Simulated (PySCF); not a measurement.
# NH3: NMR shieldings

What do calculations give for the NMR shieldings of NH3 (`N`)?

Programs: PySCF 2.14.0, with routines of our own; each step states its level. All values are computed. Atoms count from 0.

## (1) The system as given

4 atoms, charge 0, multiplicity 1; geometry from: GFN2-xTB.

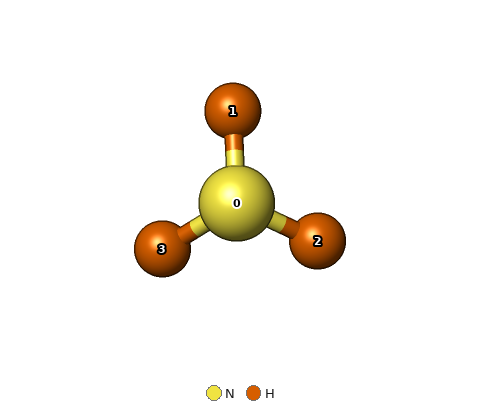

The starting geometry (nitrogen yellow, hydrogen orange).

## (2) NMR shieldings: PBE/pcSseg-1, spin–orbit

The job: settings as JSON, then the geometry in Å.

```
{"job": {"xc": "PBE", "basis": {"default": "pcSseg-1"}, "rel": "so", "kind": "hnmr"}, "charge": 0, "multiplicity": 1}
N      0.005567     0.002694     0.269341
H      0.924501    -0.196064    -0.106804
H     -0.630350    -0.700539    -0.086466
H     -0.289484     0.898682    -0.098925
```

With the program's defaults for keys left out, this is: PBE/pcSseg-1 GIAO NMR shielding, X2C with spin-orbit coupling, screened-nuclear two-electron part, Gaussian nuclei, gas phase.

Run with:

```
> OMP_NUM_THREADS=1 python heavy_run.py task.json out
```

One launch serves the whole session: the jobs run in the order shown.

Log:

```text
spin-free SCF
coarse grid: 2928 points
cycle   1  E = -56.4515625185  dE = -4.416e-02  |g| = 4.819e-01  |ddm| = 1.436e+00
cycle   2  E = -56.3583931583  dE =  9.317e-02  |g| = 8.064e-01  |ddm| = 8.342e-01
cycle   3  E = -56.5011306380  dE = -1.427e-01  |g| = 2.426e-02  |ddm| = 5.542e-01
cycle   4  E = -56.5012513019  dE = -1.207e-04  |g| = 3.484e-03  |ddm| = 2.061e-02
cycle   5  E = -56.5012535280  dE = -2.226e-06  |g| = 2.888e-04  |ddm| = 2.560e-03
final grid: 27112 points
cycle   6  E = -56.5040935489  dE =  8.840e-07  |g| = 9.650e-03  |ddm| = 1.129e-02
cycle   7  E = -56.5040568864  dE =  3.666e-05  |g| = 1.659e-02  |ddm| = 1.509e-02
cycle   8  E = -56.5041123284  dE = -5.544e-05  |g| = 1.164e-04  |ddm| = 9.588e-03
cycle   9  E = -56.5041123308  dE = -2.403e-09  |g| = 1.218e-05  |ddm| = 9.396e-05
converged SCF energy = -56.5041123308
two-component SCF
cycle   1  E = -56.5041120853  dE = -5.650e+01  |FDS-SDF| = 2.091e-03
cycle   2  E = -56.5041129282  dE = -8.429e-07  |FDS-SDF| = 6.511e-06
cycle   3  E = -56.5041129282  dE = -5.286e-12  |FDS-SDF| = 4.103e-06
converged, E = -56.5041129282

Field gradients (au) and densities at the nuclei (bohr^-3)
atom        Vxx        Vyy        Vzz        centre      nuclear mean
  0 N      0.5361     0.5365    -1.0726        185.620        185.620
  1 H     -0.1745    -0.2370     0.4115          0.378          0.378
  2 H     -0.1745    -0.2369     0.4114          0.378          0.378
  3 H     -0.1745    -0.2369     0.4114          0.378          0.378

Core orbital energies (eV)
atom   shell        mean    spread

Shielding tensors (ppm)
atom      isotropic    diamagn.    paramagn.     s11        s22        s33       span
  0 N       267.76      311.24      -43.48     225.07     289.09     289.11      64.04
  1 H        31.88       30.76        1.12      26.22      27.01      42.42      16.20
  2 H        31.88       30.76        1.12      26.21      27.00      42.41      16.20
  3 H        31.88       30.76        1.12      26.22      27.01      42.41      16.20
```

It took 0.69 s on 1 thread of Arm Neoverse V2, shared host; peak memory 0.27 GiB.

In short:

```
                       quantity      value
energy from spin-orbit coupling  0.0000 Eh
```

## (3) NMR shieldings: PBE/pcSseg-1, spin-free

The job: settings as JSON, then the geometry in Å.

```
{"job": {"xc": "PBE", "basis": {"default": "pcSseg-1"}, "rel": "sf", "kind": "hnmr"}, "charge": 0, "multiplicity": 1}
N      0.005567     0.002694     0.269341
H      0.924501    -0.196064    -0.106804
H     -0.630350    -0.700539    -0.086466
H     -0.289484     0.898682    -0.098925
```

Method: PBE/pcSseg-1 GIAO NMR shielding, spin-free X2C, Gaussian nuclei, gas phase.

Log:

```text
spin-free SCF
coarse grid: 2928 points
cycle   1  E = -56.4515625185  dE = -4.416e-02  |g| = 4.819e-01  |ddm| = 1.436e+00
cycle   2  E = -56.3583931583  dE =  9.317e-02  |g| = 8.064e-01  |ddm| = 8.342e-01
cycle   3  E = -56.5011306380  dE = -1.427e-01  |g| = 2.426e-02  |ddm| = 5.542e-01
cycle   4  E = -56.5012513019  dE = -1.207e-04  |g| = 3.484e-03  |ddm| = 2.061e-02
cycle   5  E = -56.5012535280  dE = -2.226e-06  |g| = 2.888e-04  |ddm| = 2.560e-03
final grid: 27112 points
cycle   6  E = -56.5040935489  dE =  8.840e-07  |g| = 9.650e-03  |ddm| = 1.129e-02
cycle   7  E = -56.5040568864  dE =  3.666e-05  |g| = 1.659e-02  |ddm| = 1.509e-02
cycle   8  E = -56.5041123284  dE = -5.544e-05  |g| = 1.164e-04  |ddm| = 9.588e-03
cycle   9  E = -56.5041123308  dE = -2.403e-09  |g| = 1.218e-05  |ddm| = 9.396e-05
converged SCF energy = -56.5041123308
check of the scalar solution
cycle   1  E = -56.5041123308  dE = -5.650e+01  |FDS-SDF| = 1.218e-05
cycle   2  E = -56.5041123308  dE = -2.488e-11  |FDS-SDF| = 6.371e-06
converged, E = -56.5041123308

Field gradients (au) and densities at the nuclei (bohr^-3)
atom        Vxx        Vyy        Vzz        centre      nuclear mean
  0 N      0.5361     0.5365    -1.0726        185.620        185.620
  1 H     -0.1745    -0.2370     0.4115          0.378          0.378
  2 H     -0.1745    -0.2369     0.4114          0.378          0.378
  3 H     -0.1745    -0.2369     0.4114          0.378          0.378

Core orbital energies (eV)
atom   shell        mean    spread

Shielding tensors (ppm)
atom      isotropic    diamagn.    paramagn.     s11        s22        s33       span
  0 N       266.99      310.83      -43.84     224.21     288.37     288.40      64.18
  1 H        31.85       30.76        1.09      26.18      26.96      42.42      16.24
  2 H        31.85       30.76        1.09      26.18      26.96      42.42      16.23
  3 H        31.85       30.76        1.09      26.18      26.96      42.42      16.24
```

Wall time 0.41 s (1 thread of Arm Neoverse V2, shared host); peak memory 0.27 GiB.

## (4) NMR shieldings: PBE/pcSseg-1 in water, spin–orbit

The job: settings as JSON, then the geometry in Å.

```
{"job": {"xc": "PBE", "basis": {"default": "pcSseg-1"}, "rel": "so", "solvent": "water", "kind": "hnmr"}, "charge": 0, "multiplicity": 1}
N      0.005567     0.002694     0.269341
H      0.924501    -0.196064    -0.106804
H     -0.630350    -0.700539    -0.086466
H     -0.289484     0.898682    -0.098925
```

Method: PBE/pcSseg-1 GIAO NMR shielding, X2C with spin-orbit coupling, screened-nuclear two-electron part, Gaussian nuclei, IEF-PCM water.

Log:

```text
spin-free SCF
coarse grid: 2928 points
cycle   1  E = -56.4630935738  dE = -5.553e-02  |g| = 4.664e-01  |ddm| = 1.436e+00
cycle   2  E = -56.3844607395  dE =  7.863e-02  |g| = 7.608e-01  |ddm| = 7.345e-01
cycle   3  E = -56.5088453152  dE = -1.244e-01  |g| = 1.854e-02  |ddm| = 4.693e-01
cycle   4  E = -56.5089132121  dE = -6.790e-05  |g| = 2.415e-03  |ddm| = 1.464e-02
cycle   5  E = -56.5089143160  dE = -1.104e-06  |g| = 2.029e-04  |ddm| = 2.028e-03
final grid: 27112 points
cycle   6  E = -56.5116874264  dE =  4.188e-07  |g| = 9.664e-03  |ddm| = 1.120e-02
cycle   7  E = -56.5116538440  dE =  3.358e-05  |g| = 1.619e-02  |ddm| = 1.409e-02
cycle   8  E = -56.5117060273  dE = -5.218e-05  |g| = 1.134e-04  |ddm| = 8.902e-03
cycle   9  E = -56.5117060296  dE = -2.284e-09  |g| = 1.123e-05  |ddm| = 9.071e-05
converged SCF energy = -56.5117060296
two-component SCF
cycle   1  E = -56.5117057830  dE = -5.651e+01  |FDS-SDF| = 2.096e-03
cycle   2  E = -56.5117066183  dE = -8.354e-07  |FDS-SDF| = 5.599e-06
cycle   3  E = -56.5117066183  dE = -3.510e-12  |FDS-SDF| = 3.755e-06
converged, E = -56.5117066183

Field gradients (au) and densities at the nuclei (bohr^-3)
atom        Vxx        Vyy        Vzz        centre      nuclear mean
  0 N      0.5130     0.5134    -1.0264        185.557        185.556
  1 H     -0.1734    -0.2345     0.4078          0.373          0.373
  2 H     -0.1733    -0.2344     0.4077          0.373          0.373
  3 H     -0.1734    -0.2344     0.4078          0.373          0.373

Core orbital energies (eV)
atom   shell        mean    spread

Shielding tensors (ppm)
atom      isotropic    diamagn.    paramagn.     s11        s22        s33       span
  0 N       270.43      313.20      -42.77     227.83     291.72     291.73      63.90
  1 H        31.48       30.69        0.79      25.71      26.34      42.39      16.68
  2 H        31.48       30.69        0.79      25.71      26.34      42.39      16.68
  3 H        31.48       30.69        0.79      25.71      26.34      42.39      16.68
```

It took 0.65 s on 1 thread of Arm Neoverse V2, shared host; peak memory 0.27 GiB.

Key values:

```
                       quantity      value
energy from spin-orbit coupling  0.0000 Eh
```

## (5) NMR shieldings: PBE/pcSseg-1 in water, spin-free

The job: settings as JSON, then the geometry in Å.

```
{"job": {"xc": "PBE", "basis": {"default": "pcSseg-1"}, "rel": "sf", "solvent": "water", "kind": "hnmr"}, "charge": 0, "multiplicity": 1}
N      0.005567     0.002694     0.269341
H      0.924501    -0.196064    -0.106804
H     -0.630350    -0.700539    -0.086466
H     -0.289484     0.898682    -0.098925
```

Method: PBE/pcSseg-1 GIAO NMR shielding, spin-free X2C, Gaussian nuclei, IEF-PCM water.

Log:

```text
spin-free SCF
coarse grid: 2928 points
cycle   1  E = -56.4630935738  dE = -5.553e-02  |g| = 4.664e-01  |ddm| = 1.436e+00
cycle   2  E = -56.3844607395  dE =  7.863e-02  |g| = 7.608e-01  |ddm| = 7.345e-01
cycle   3  E = -56.5088453152  dE = -1.244e-01  |g| = 1.854e-02  |ddm| = 4.693e-01
cycle   4  E = -56.5089132121  dE = -6.790e-05  |g| = 2.415e-03  |ddm| = 1.464e-02
cycle   5  E = -56.5089143160  dE = -1.104e-06  |g| = 2.029e-04  |ddm| = 2.028e-03
final grid: 27112 points
cycle   6  E = -56.5116874264  dE =  4.188e-07  |g| = 9.664e-03  |ddm| = 1.120e-02
cycle   7  E = -56.5116538440  dE =  3.358e-05  |g| = 1.619e-02  |ddm| = 1.409e-02
cycle   8  E = -56.5117060273  dE = -5.218e-05  |g| = 1.134e-04  |ddm| = 8.902e-03
cycle   9  E = -56.5117060296  dE = -2.284e-09  |g| = 1.123e-05  |ddm| = 9.071e-05
converged SCF energy = -56.5117060296
check of the scalar solution
cycle   1  E = -56.5117060296  dE = -5.651e+01  |FDS-SDF| = 1.123e-05
cycle   2  E = -56.5117060296  dE = -2.093e-11  |FDS-SDF| = 5.827e-06
converged, E = -56.5117060296

Field gradients (au) and densities at the nuclei (bohr^-3)
atom        Vxx        Vyy        Vzz        centre      nuclear mean
  0 N      0.5130     0.5134    -1.0264        185.557        185.556
  1 H     -0.1734    -0.2345     0.4078          0.373          0.373
  2 H     -0.1733    -0.2344     0.4077          0.373          0.373
  3 H     -0.1734    -0.2344     0.4078          0.373          0.373

Core orbital energies (eV)
atom   shell        mean    spread

Shielding tensors (ppm)
atom      isotropic    diamagn.    paramagn.     s11        s22        s33       span
  0 N       269.68      312.79      -43.11     227.00     291.01     291.03      64.03
  1 H        31.46       30.70        0.76      25.68      26.29      42.40      16.72
  2 H        31.45       30.70        0.76      25.68      26.29      42.39      16.72
  3 H        31.45       30.70        0.76      25.68      26.29      42.40      16.72
```

It took 0.45 s on 1 thread of Arm Neoverse V2, shared host; peak memory 0.27 GiB.

## (6) NMR shieldings: PBE/pcSseg-1 in dichloromethane, spin–orbit

The job: settings as JSON, then the geometry in Å.

```
{"job": {"xc": "PBE", "basis": {"default": "pcSseg-1"}, "rel": "so", "solvent": "dichloromethane", "kind": "hnmr"}, "charge": 0, "multiplicity": 1}
N      0.005567     0.002694     0.269341
H      0.924501    -0.196064    -0.106804
H     -0.630350    -0.700539    -0.086466
H     -0.289484     0.898682    -0.098925
```

Level: PBE/pcSseg-1 GIAO NMR shielding, X2C with spin-orbit coupling, screened-nuclear two-electron part, Gaussian nuclei, IEF-PCM dichloromethane.

Log:

```text
spin-free SCF
coarse grid: 2928 points
cycle   1  E = -56.4614502050  dE = -5.390e-02  |g| = 4.683e-01  |ddm| = 1.436e+00
cycle   2  E = -56.3812296085  dE =  8.022e-02  |g| = 7.662e-01  |ddm| = 7.445e-01
cycle   3  E = -56.5076486485  dE = -1.264e-01  |g| = 1.921e-02  |ddm| = 4.777e-01
cycle   4  E = -56.5077221819  dE = -7.353e-05  |g| = 2.522e-03  |ddm| = 1.549e-02
cycle   5  E = -56.5077233710  dE = -1.189e-06  |g| = 2.152e-04  |ddm| = 2.046e-03
final grid: 27112 points
cycle   6  E = -56.5105069846  dE =  4.805e-07  |g| = 9.659e-03  |ddm| = 1.122e-02
cycle   7  E = -56.5104730421  dE =  3.394e-05  |g| = 1.623e-02  |ddm| = 1.421e-02
cycle   8  E = -56.5105256008  dE = -5.256e-05  |g| = 1.124e-04  |ddm| = 8.982e-03
cycle   9  E = -56.5105256031  dE = -2.237e-09  |g| = 1.131e-05  |ddm| = 8.982e-05
converged SCF energy = -56.5105256031
two-component SCF
cycle   1  E = -56.5105253566  dE = -5.651e+01  |FDS-SDF| = 2.095e-03
cycle   2  E = -56.5105261931  dE = -8.365e-07  |FDS-SDF| = 5.666e-06
cycle   3  E = -56.5105261931  dE = -3.425e-12  |FDS-SDF| = 3.751e-06
converged, E = -56.5105261931

Field gradients (au) and densities at the nuclei (bohr^-3)
atom        Vxx        Vyy        Vzz        centre      nuclear mean
  0 N      0.5169     0.5173    -1.0341        185.566        185.566
  1 H     -0.1736    -0.2349     0.4084          0.373          0.373
  2 H     -0.1735    -0.2348     0.4083          0.373          0.373
  3 H     -0.1735    -0.2348     0.4084          0.373          0.373

Core orbital energies (eV)
atom   shell        mean    spread

Shielding tensors (ppm)
atom      isotropic    diamagn.    paramagn.     s11        s22        s33       span
  0 N       270.06      312.90      -42.84     227.43     291.36     291.38      63.95
  1 H        31.54       30.70        0.84      25.79      26.44      42.40      16.61
  2 H        31.54       30.70        0.84      25.79      26.44      42.40      16.61
  3 H        31.54       30.70        0.84      25.79      26.44      42.40      16.61
```

It took 0.65 s on 1 thread of Arm Neoverse V2, shared host; peak memory 0.27 GiB.

In short:

```
                       quantity      value
energy from spin-orbit coupling  0.0000 Eh
```

## (7) NMR shieldings: PBE/pcSseg-1 in dichloromethane, spin-free

The job: settings as JSON, then the geometry in Å.

```
{"job": {"xc": "PBE", "basis": {"default": "pcSseg-1"}, "rel": "sf", "solvent": "dichloromethane", "kind": "hnmr"}, "charge": 0, "multiplicity": 1}
N      0.005567     0.002694     0.269341
H      0.924501    -0.196064    -0.106804
H     -0.630350    -0.700539    -0.086466
H     -0.289484     0.898682    -0.098925
```

Method: PBE/pcSseg-1 GIAO NMR shielding, spin-free X2C, Gaussian nuclei, IEF-PCM dichloromethane.

Log:

```text
spin-free SCF
coarse grid: 2928 points
cycle   1  E = -56.4614502050  dE = -5.390e-02  |g| = 4.683e-01  |ddm| = 1.436e+00
cycle   2  E = -56.3812296085  dE =  8.022e-02  |g| = 7.662e-01  |ddm| = 7.445e-01
cycle   3  E = -56.5076486485  dE = -1.264e-01  |g| = 1.921e-02  |ddm| = 4.777e-01
cycle   4  E = -56.5077221819  dE = -7.353e-05  |g| = 2.522e-03  |ddm| = 1.549e-02
cycle   5  E = -56.5077233710  dE = -1.189e-06  |g| = 2.152e-04  |ddm| = 2.046e-03
final grid: 27112 points
cycle   6  E = -56.5105069846  dE =  4.805e-07  |g| = 9.659e-03  |ddm| = 1.122e-02
cycle   7  E = -56.5104730421  dE =  3.394e-05  |g| = 1.623e-02  |ddm| = 1.421e-02
cycle   8  E = -56.5105256008  dE = -5.256e-05  |g| = 1.124e-04  |ddm| = 8.982e-03
cycle   9  E = -56.5105256031  dE = -2.237e-09  |g| = 1.131e-05  |ddm| = 8.982e-05
converged SCF energy = -56.5105256031
check of the scalar solution
cycle   1  E = -56.5105256031  dE = -5.651e+01  |FDS-SDF| = 1.131e-05
cycle   2  E = -56.5105256031  dE = -2.113e-11  |FDS-SDF| = 5.883e-06
converged, E = -56.5105256031

Field gradients (au) and densities at the nuclei (bohr^-3)
atom        Vxx        Vyy        Vzz        centre      nuclear mean
  0 N      0.5169     0.5173    -1.0341        185.566        185.566
  1 H     -0.1736    -0.2349     0.4084          0.373          0.373
  2 H     -0.1735    -0.2348     0.4083          0.373          0.373
  3 H     -0.1735    -0.2348     0.4084          0.373          0.373

Core orbital energies (eV)
atom   shell        mean    spread

Shielding tensors (ppm)
atom      isotropic    diamagn.    paramagn.     s11        s22        s33       span
  0 N       269.31      312.49      -43.18     226.59     290.66     290.67      64.08
  1 H        31.52       30.71        0.81      25.76      26.40      42.40      16.65
  2 H        31.52       30.71        0.81      25.76      26.39      42.40      16.64
  3 H        31.52       30.71        0.81      25.76      26.39      42.40      16.64
```

It took 0.45 s on 1 thread of Arm Neoverse V2, shared host; peak memory 0.27 GiB.

## (8) Shieldings side by side

```
                                                run     N0    H1    H2    H3    time
                   step 2, PBE/pcSseg-1, spin–orbit  267.8  31.9  31.9  31.9  0.69 s
                    step 3, PBE/pcSseg-1, spin-free  267.0  31.9  31.9  31.9  0.41 s
          step 4, PBE/pcSseg-1 in water, spin–orbit  270.4  31.5  31.5  31.5  0.65 s
           step 5, PBE/pcSseg-1 in water, spin-free  269.7  31.5  31.5  31.5  0.45 s
step 6, PBE/pcSseg-1 in dichloromethane, spin–orbit  270.1  31.5  31.5  31.5  0.65 s
 step 7, PBE/pcSseg-1 in dichloromethane, spin-free  269.3  31.5  31.5  31.5  0.45 s
```

## (9) Outcome

| quantity | value |
| --- | --- |
| energy from spin-orbit coupling (step 2, PBE/pcSseg-1, spin–orbit) | 0.0000 Eh |
| shieldings (step 2, PBE/pcSseg-1, spin–orbit) | N0 267.8, H1 31.9, H2 31.9, H3 31.9 ppm |
| shieldings (step 3, PBE/pcSseg-1, spin-free) | N0 267.0, H1 31.9, H2 31.9, H3 31.9 ppm |
| energy from spin-orbit coupling (step 4, PBE/pcSseg-1 in water, spin–orbit) | 0.0000 Eh |
| shieldings (step 4, PBE/pcSseg-1 in water, spin–orbit) | N0 270.4, H1 31.5, H2 31.5, H3 31.5 ppm |
| shieldings (step 5, PBE/pcSseg-1 in water, spin-free) | N0 269.7, H1 31.5, H2 31.5, H3 31.5 ppm |
| energy from spin-orbit coupling (step 6, PBE/pcSseg-1 in dichloromethane, spin–orbit) | 0.0000 Eh |
| shieldings (step 6, PBE/pcSseg-1 in dichloromethane, spin–orbit) | N0 270.1, H1 31.5, H2 31.5, H3 31.5 ppm |
| shieldings (step 7, PBE/pcSseg-1 in dichloromethane, spin-free) | N0 269.3, H1 31.5, H2 31.5, H3 31.5 ppm |

In words: In step 2, N0 has the widest tensor, 64 ppm. N0 moves most between the runs, by 3 ppm; the labels say what changes from run to run.
